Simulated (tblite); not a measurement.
**Run report: C₃H₆N₂O₂Si, geometry relaxation**

System: C₃H₆N₂O₂Si, SMILES COc1nnc([SiH3])o1.
Method: GFN2-xTB geometry optimisation, gas phase (tblite 0.8.0).

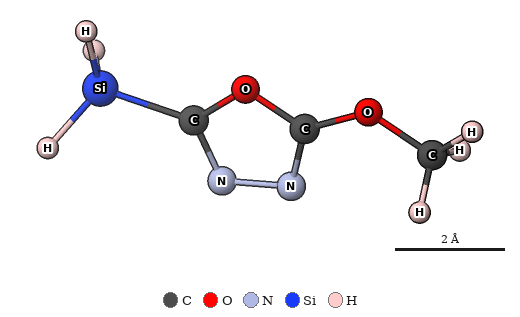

*The structure as given in the input (ball-and-stick view, seen at a tilt).*

### Input
```
{"job": {"kind": "relax", "xc": "GFN2-xTB", "basis": "xTB"}, "charge": 0, "multiplicity": 1}
C      3.153100     0.470700     0.566600
O      1.837400     0.729400     1.012000
C      0.707800     0.170800     0.462000
N      0.627800    -0.670300    -0.605400
N     -0.667600    -0.956100    -0.794500
C     -1.380700    -0.280600     0.113400
Si    -3.212300    -0.325200     0.250400
O     -0.513000     0.405800     0.877300
H      3.338300    -0.622400     0.515100
H      3.861500     0.957000     1.288400
H      3.363600     0.975000    -0.413400
H     -3.719200    -1.699900     0.171100
H     -3.844200     0.567100    -0.746200
H     -3.553100     0.278200     1.561100
```

The first line tells a small driver script what to run in tblite; the rest is the geometry in Å.

Machine: 1 CPU thread, shared host.

Command:
```bash
OMP_NUM_THREADS=1 python <driver script> task.json out
```

### Log
```
step      E/eV     max force
  0    -684.75425    3.484
  1    -685.06997    1.186
  2    -685.12476    0.612
  3    -685.16801    0.514
  4    -685.19616    0.431
  5    -685.21872    0.468
  6    -685.23774    0.353
  7    -685.24975    0.297
  8    -685.25764    0.228
  9    -685.26482    0.213
 10    -685.27107    0.248
 11    -685.27687    0.260
 12    -685.28394    0.344
 13    -685.29222    0.388
 14    -685.29870    0.255
 15    -685.30168    0.116
 16    -685.30313    0.113
 17    -685.30472    0.128
 18    -685.30680    0.159
 19    -685.30871    0.122
 20    -685.30986    0.071
 21    -685.31046    0.067
 22    -685.31098    0.079
 23    -685.31153    0.071
 24    -685.31196    0.056
 25    -685.31224    0.035
 26    -685.31243    0.032
 27    -685.31258    0.028
 28    -685.31274    0.035
 29    -685.31288    0.034
 30    -685.31299    0.027
 31    -685.31305    0.018
 32    -685.31309    0.014
 33    -685.31312    0.015
 34    -685.31317    0.020
 35    -685.31322    0.026
 36    -685.31328    0.027
 37    -685.31335    0.027
 38    -685.31344    0.029
 39    -685.31355    0.033
 40    -685.31366    0.028
 41    -685.31374    0.022
 42    -685.31380    0.021
 43    -685.31386    0.020
 44    -685.31394    0.027
 45    -685.31404    0.025
 46    -685.31414    0.023
 47    -685.31420    0.021
 48    -685.31424    0.018
 49    -685.31427    0.014
 50    -685.31430    0.013
 51    -685.31433    0.011
 52    -685.31435    0.009
```

### Trajectory as extended XYZ (Å, eV, eV/Å), 8 of the 53 frames kept, from step=0 to step=52
```
14
Properties=species:S:1:pos:R:3:forces:R:3 step=0 energy=-684.75425
C     3.1531    0.4707    0.5666    0.5060   0.0440  -0.5580
O     1.8374    0.7294    1.0120   -2.0310  -0.1350   0.0870
C     0.7078    0.1708    0.4620    1.5980  -1.6370  -2.6280
N     0.6278   -0.6703   -0.6054    0.2100   0.8000   1.3140
N    -0.6676   -0.9561   -0.7945   -0.1120   1.0510   1.1040
C    -1.3807   -0.2806    0.1134    2.4680  -1.2940  -1.7360
Si   -3.2123   -0.3252    0.2504   -1.3000   0.4170   0.4360
O    -0.5130    0.4058    0.8773   -0.6170   1.5660   2.0720
H     3.3383   -0.6224    0.5151   -0.0120   0.6350  -0.1290
H     3.8615    0.9570    1.2884   -0.8910  -0.5230  -0.2790
H     3.3636    0.9750   -0.4134   -0.3690  -0.6470   0.5060
H    -3.7192   -1.6999    0.1711    0.1780   0.1500  -0.0600
H    -3.8442    0.5671   -0.7462    0.2280  -0.2440   0.0370
H    -3.5531    0.2782    1.5611    0.1430  -0.1840  -0.1670
14
Properties=species:S:1:pos:R:3:forces:R:3 step=7 energy=-685.24975
C     3.0808    0.4655    0.5502    0.1970  -0.0090   0.0060
O     1.7693    0.7296    1.0130   -0.0170  -0.0560  -0.0220
C     0.7474    0.1540    0.4116   -0.0800  -0.0110   0.0140
N     0.6905   -0.6641   -0.5907    0.1340   0.1110   0.0830
N    -0.6226   -0.9310   -0.7741    0.0000  -0.1340  -0.1280
C    -1.3024   -0.2825    0.1070   -0.1560  -0.0150  -0.0330
Si   -3.1893   -0.2936    0.2765   -0.0050   0.0720   0.0630
O    -0.4684    0.4440    0.9129   -0.1670   0.0610   0.0500
H     3.3140   -0.5966    0.4853   -0.2610  -0.1420   0.0030
H     3.7221    0.9165    1.3031    0.0890   0.0920   0.0120
H     3.2796    0.9173   -0.4234   -0.1790   0.0540  -0.0280
H    -3.6817   -1.6682    0.1609    0.1430   0.0620   0.0000
H    -3.8065    0.5410   -0.7637    0.1730  -0.0440   0.0360
H    -3.5334    0.2678    1.5892    0.1300  -0.0400  -0.0570
14
Properties=species:S:1:pos:R:3:forces:R:3 step=15 energy=-685.30168
C     3.0272    0.4545    0.5535    0.0430   0.0160  -0.0310
O     1.7357    0.7438    1.0617    0.0120   0.0830   0.0260
C     0.7244    0.1775    0.4359    0.0510  -0.0110   0.0720
N     0.7206   -0.6429   -0.5642    0.0390   0.0440   0.0170
N    -0.5808   -0.9421   -0.7896   -0.0050  -0.0240  -0.0030
C    -1.2943   -0.3017    0.0704   -0.0140   0.0290   0.0070
Si   -3.1578   -0.2791    0.2903   -0.0030  -0.0350  -0.0460
O    -0.5064    0.4492    0.8970   -0.0040   0.0150   0.0320
H     3.1807   -0.6224    0.4783    0.0080  -0.0160   0.0130
H     3.7238    0.9036    1.2590   -0.0100  -0.0640   0.0280
H     3.1685    0.9034   -0.4304   -0.0660  -0.0120  -0.0770
H    -3.5933   -1.6633    0.1596   -0.0660  -0.0490   0.0190
H    -3.7044    0.5500   -0.7836   -0.0350   0.0380   0.0460
H    -3.4444    0.2689    1.6201    0.0500  -0.0140  -0.1040
14
Properties=species:S:1:pos:R:3:forces:R:3 step=22 energy=-685.31098
C     3.0150    0.4536    0.5468    0.0070  -0.0100   0.0030
O     1.7354    0.7647    1.0757   -0.0090   0.0360   0.0700
C     0.7232    0.1902    0.4595    0.0420   0.0030   0.0210
N     0.7380   -0.6285   -0.5422    0.0180   0.0270  -0.0060
N    -0.5575   -0.9359   -0.7853   -0.0150  -0.0340  -0.0120
C    -1.2866   -0.3019    0.0655   -0.0010  -0.0060   0.0130
Si   -3.1516   -0.2966    0.2691    0.0170   0.0180   0.0070
O    -0.5138    0.4518    0.9070    0.0000   0.0090   0.0010
H     3.1496   -0.6262    0.4779   -0.0090  -0.0340  -0.0200
H     3.7314    0.8822    1.2448   -0.0060   0.0230  -0.0440
H     3.1287    0.8908   -0.4468    0.0310  -0.0070   0.0000
H    -3.6031   -1.6798    0.1648   -0.0310   0.0100  -0.0240
H    -3.7021    0.5683   -0.7737   -0.0360  -0.0230  -0.0080
H    -3.4073    0.2667    1.5948   -0.0080  -0.0110  -0.0020
14
Properties=species:S:1:pos:R:3:forces:R:3 step=30 energy=-685.31299
C     3.0135    0.4514    0.5449    0.0050  -0.0040   0.0010
O     1.7400    0.7706    1.0866   -0.0060   0.0190   0.0060
C     0.7267    0.1972    0.4703    0.0070   0.0120  -0.0060
N     0.7474   -0.6181   -0.5344   -0.0070  -0.0160   0.0130
N    -0.5456   -0.9349   -0.7797   -0.0220   0.0080  -0.0140
C    -1.2814   -0.3043    0.0684   -0.0020   0.0050   0.0130
Si   -3.1496   -0.2972    0.2655    0.0160   0.0010   0.0000
O    -0.5132    0.4535    0.9128   -0.0010   0.0010   0.0110
H     3.1379   -0.6302    0.4765    0.0120  -0.0120   0.0020
H     3.7398    0.8824    1.2300    0.0040   0.0010  -0.0100
H     3.1238    0.8826   -0.4520   -0.0080  -0.0020  -0.0010
H    -3.6183   -1.6739    0.1517    0.0010  -0.0050  -0.0090
H    -3.7171    0.5588   -0.7759    0.0050  -0.0020  -0.0020
H    -3.4046    0.2618    1.5931   -0.0040  -0.0070  -0.0040
14
Properties=species:S:1:pos:R:3:forces:R:3 step=37 energy=-685.31335
C     3.0137    0.4494    0.5436    0.0080   0.0060  -0.0100
O     1.7420    0.7744    1.0868    0.0070  -0.0200   0.0160
C     0.7276    0.1986    0.4743   -0.0010   0.0170  -0.0060
N     0.7456   -0.6172   -0.5304   -0.0010   0.0010   0.0080
N    -0.5485   -0.9300   -0.7755   -0.0010  -0.0020  -0.0020
C    -1.2816   -0.2991    0.0744    0.0030  -0.0040   0.0030
Si   -3.1494   -0.2980    0.2648    0.0060   0.0000  -0.0030
O    -0.5115    0.4561    0.9189   -0.0050   0.0020   0.0050
H     3.1392   -0.6328    0.4799   -0.0060   0.0070   0.0050
H     3.7449    0.8838    1.2212   -0.0070   0.0040   0.0040
H     3.1180    0.8768   -0.4551    0.0080  -0.0100  -0.0200
H    -3.6179   -1.6734    0.1410    0.0050  -0.0170  -0.0010
H    -3.7148    0.5551   -0.7789   -0.0020   0.0180  -0.0090
H    -3.4079    0.2559    1.5928   -0.0130   0.0010   0.0100
14
Properties=species:S:1:pos:R:3:forces:R:3 step=45 energy=-685.31404
C     3.0158    0.4459    0.5372    0.0000  -0.0030   0.0020
O     1.7491    0.7737    1.0926    0.0040  -0.0100  -0.0230
C     0.7286    0.2048    0.4832   -0.0080  -0.0090   0.0010
N     0.7424   -0.6111   -0.5214   -0.0040   0.0080  -0.0080
N    -0.5527   -0.9211   -0.7641    0.0110  -0.0130   0.0130
C    -1.2828   -0.2915    0.0896    0.0130   0.0130  -0.0170
Si   -3.1526   -0.2989    0.2618    0.0220  -0.0040  -0.0040
O    -0.5096    0.4637    0.9315    0.0010  -0.0080   0.0070
H     3.1452   -0.6369    0.4893   -0.0090   0.0080   0.0110
H     3.7512    0.8933    1.2018    0.0020   0.0050  -0.0120
H     3.1088    0.8548   -0.4712   -0.0110  -0.0010   0.0180
H    -3.6059   -1.6780    0.1190   -0.0020  -0.0050  -0.0010
H    -3.7064    0.5608   -0.7833   -0.0060   0.0120   0.0020
H    -3.4315    0.2398    1.5918   -0.0140   0.0050   0.0110
14
Properties=species:S:1:pos:R:3:forces:R:3 step=52 energy=-685.31435
C     3.0156    0.4441    0.5350   -0.0010   0.0020   0.0020
O     1.7517    0.7750    1.0941    0.0010  -0.0020  -0.0050
C     0.7302    0.2059    0.4870   -0.0040  -0.0060   0.0040
N     0.7434   -0.6089   -0.5184   -0.0020  -0.0010   0.0000
N    -0.5516   -0.9194   -0.7596    0.0020   0.0040  -0.0010
C    -1.2810   -0.2882    0.0936   -0.0010  -0.0070   0.0010
Si   -3.1513   -0.2986    0.2606   -0.0030  -0.0010   0.0000
O    -0.5072    0.4645    0.9371   -0.0020   0.0030  -0.0060
H     3.1455   -0.6390    0.4991    0.0020   0.0070   0.0010
H     3.7555    0.9005    1.1882   -0.0010   0.0050   0.0000
H     3.0993    0.8432   -0.4777    0.0000  -0.0090   0.0010
H    -3.5984   -1.6793    0.1080   -0.0010   0.0060  -0.0040
H    -3.7034    0.5687   -0.7801    0.0010   0.0010   0.0050
H    -3.4489    0.2313    1.5908    0.0080  -0.0020   0.0010
```

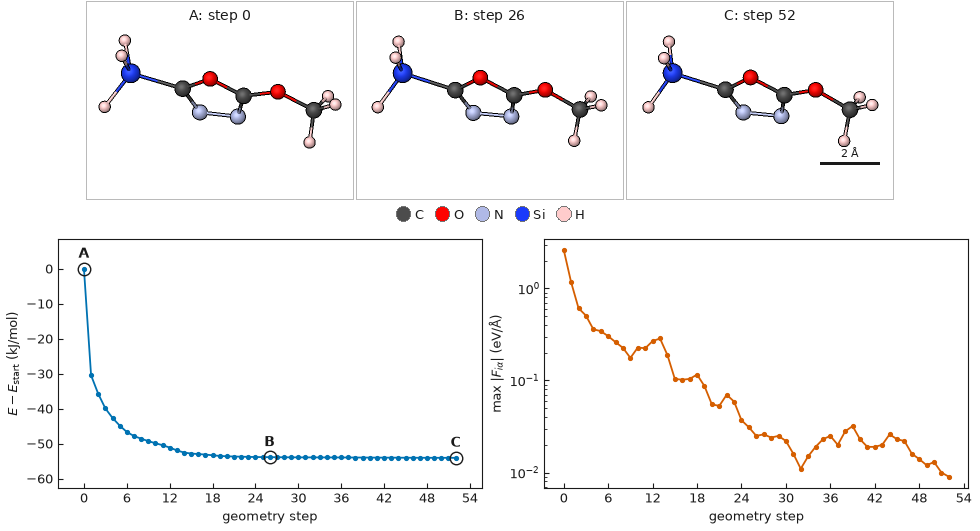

*Frames of the relaxation (ball-and-stick view, seen at a tilt) above the curves, on which the letters mark them (steps are counted from 0).*

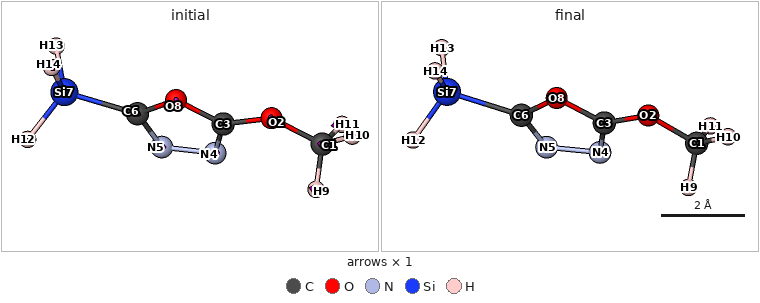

*Before (left) and after (right) the relaxation, at one scale (ball-and-stick view, seen at a tilt). The pink arrows give the displacements, at true length.*

After 52 geometry steps the energy has fallen by 54.0 kJ/mol. Largest force component: 2.6 eV/Å at the start, 0.009 eV/Å at the end. The largest move after the best rigid fit is that of H11, 0.30 Å. By element the largest moves are H 0.30 Å, N 0.16 Å, C 0.14 Å, O 0.13 Å, Si 0.07 Å. Among the contacts that change: C3–N4 1.361 → 1.294 Å, O2–C3 1.375 → 1.318 Å, N5–C6 1.338 → 1.288 Å, C6–Si7 1.837 → 1.878 Å. Among the angles that change: C1–O2–C3 124.4° → 114.1°, C3–O8–C6 109.2° → 102.0°, Si7–C6–O8 127.8° → 120.7°. (Atoms are counted from 1 in the order of the input.)

### Summary

```csv
quantity,value
outcome,converged
total energy,−685.3144 eV
peak memory,0.18 GiB
```

Time and hardware: the GFN2-xTB geometry optimisation behind this (14 atoms in its input) took 0.25 s of wall time on one thread of Arm Neoverse V2. The machine was shared with other jobs, which can slow a run.
